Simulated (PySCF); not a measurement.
**Run report: C$_{3}$H$_{6}$, NMR shielding calculation**

System: C$_{3}$H$_{6}$ (Cyclopropane), SMILES C1CC1.
Method: GIAO PBE0/pcSseg-1 NMR shielding, non-relativistic, gas phase (PySCF 2.14.0).

The geometry comes from this level: GFN2-xTB, MD frame at 6300 fs, 250 K. Figures and captions count atoms from 1; the log counts them from 0 in places.

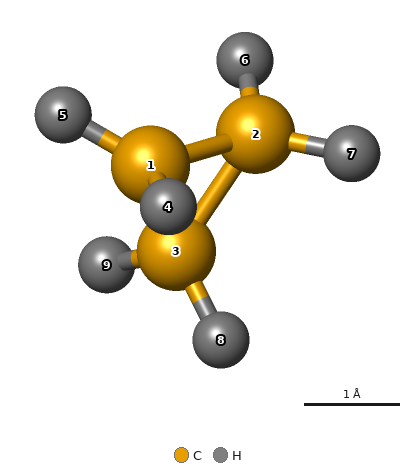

*The input geometry (ball-and-stick view, seen at an oblique angle; atoms are numbered from 1 in the order of the input).*

Input:
```
{"job": {"kind": "nmr", "xc": "PBE0", "basis": "pcSseg-1", "pop": false}, "charge": 0, "multiplicity": 1}
C      5.628602     3.947840     1.620865
C      5.449203     3.552079     3.029576
C      6.822931     3.824355     2.482238
H      5.565458     3.205821     0.794485
H      5.401617     4.939518     1.314172
H      5.083856     4.256883     3.752894
H      5.264936     2.510648     3.254293
H      7.465516     2.988877     2.363931
H      7.449646     4.701085     2.732680
```

The first line tells a small driver script what to run in PySCF; the rest is the geometry in Å.

Run on 1 CPU thread, shared host.

Launch command:
```bash
OMP_NUM_THREADS=1 python <driver script> task.json out
```

What the program printed:
```
coarse grid: 6984 points
cycle   1  E = -117.6828521125  dE =  3.426e-01  |g| = 2.995e-01  |ddm| = 2.449e+00
cycle   2  E = -117.6766559327  dE =  6.196e-03  |g| = 3.509e-01  |ddm| = 5.099e-01
cycle   3  E = -117.7082612777  dE = -3.161e-02  |g| = 1.702e-02  |ddm| = 2.755e-01
cycle   4  E = -117.7083147499  dE = -5.347e-05  |g| = 2.754e-03  |ddm| = 1.448e-02
cycle   5  E = -117.7083162797  dE = -1.530e-06  |g| = 7.692e-04  |ddm| = 2.986e-03
final grid: 65856 points
cycle   6  E = -117.7264613704  dE = -1.962e-05  |g| = 6.437e-03  |ddm| = 1.746e-02
cycle   7  E = -117.7264570788  dE =  4.292e-06  |g| = 7.741e-03  |ddm| = 1.048e-02
cycle   8  E = -117.7264720414  dE = -1.496e-05  |g| = 1.254e-04  |ddm| = 5.685e-03
cycle   9  E = -117.7264720449  dE = -3.460e-09  |g| = 3.381e-05  |ddm| = 1.579e-04
cycle  10  E = -117.7264720450  dE = -1.658e-10  |g| = 1.757e-05  |ddm| = 3.484e-05
```

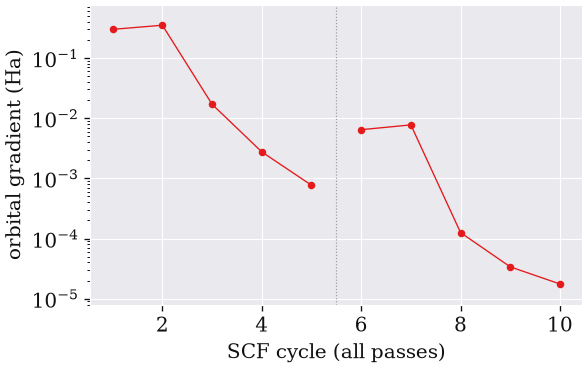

*Convergence of the self-consistent field: orbital gradient against the SCF cycle. The dotted line marks the change from a coarse to the final integration grid.*

The first 5 cycles use a coarse grid, the final grid takes over at cycle 6, and the field converges after 10 cycles in all.

```
converged SCF energy = -117.7264720450

GIAO shielding tensors (ppm)
atom      isotropic    diamagn.    paramagn.     s11        s22        s33       span
  0 C      186.980     229.195     -42.215    161.552    179.792    219.596     58.044
  1 C      189.802     233.117     -43.315    163.735    179.697    225.974     62.239
  2 C      188.796     267.562     -78.766    155.914    179.984    230.490     74.576
  3 H       30.454      30.700      -0.247     24.717     26.424     40.220     15.503
  4 H       31.702      26.596       5.106     26.018     27.515     41.574     15.556
  5 H       31.376      25.698       5.678     25.628     27.168     41.333     15.705
  6 H       31.425      31.014       0.410     25.376     27.238     41.659     16.283
  7 H       32.200      31.932       0.268     25.957     28.238     42.406     16.449
  8 H       30.817      25.359       5.458     25.118     26.966     40.366     15.248
```

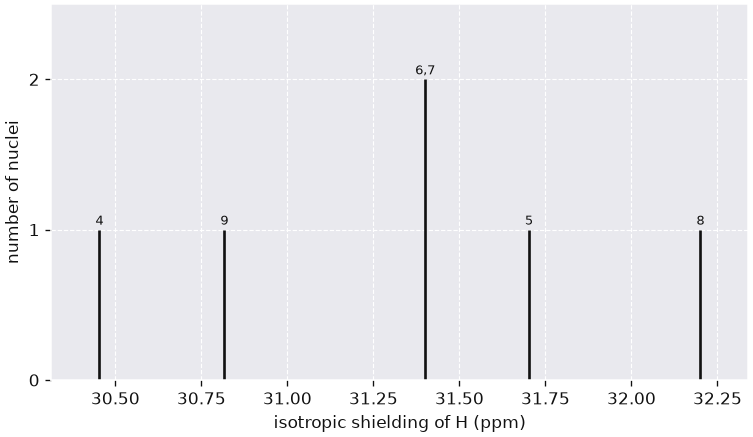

*Isotropic shieldings of the hydrogen nuclei in this fixed geometry, labelled by atom number; shielding grows to the right, so chemical shift grows to the left.*

The least shielded is H4 (30.5 ppm), the most shielded H8 (32.2 ppm).

Key numbers:

```csv
quantity,value
outcome,converged
total energy,−117.726472 hartree
HOMO,−8.15 eV
LUMO,1.80 eV
dipole moment,0.14 D
"isotropic shielding, C",187.0 to 189.8 ppm
"isotropic shielding, H",30.5 to 32.2 ppm
wall time,2.3 s
peak memory,0.43 GiB
```

Hardware used: one thread of Arm Neoverse V1. The machine was shared with other jobs.
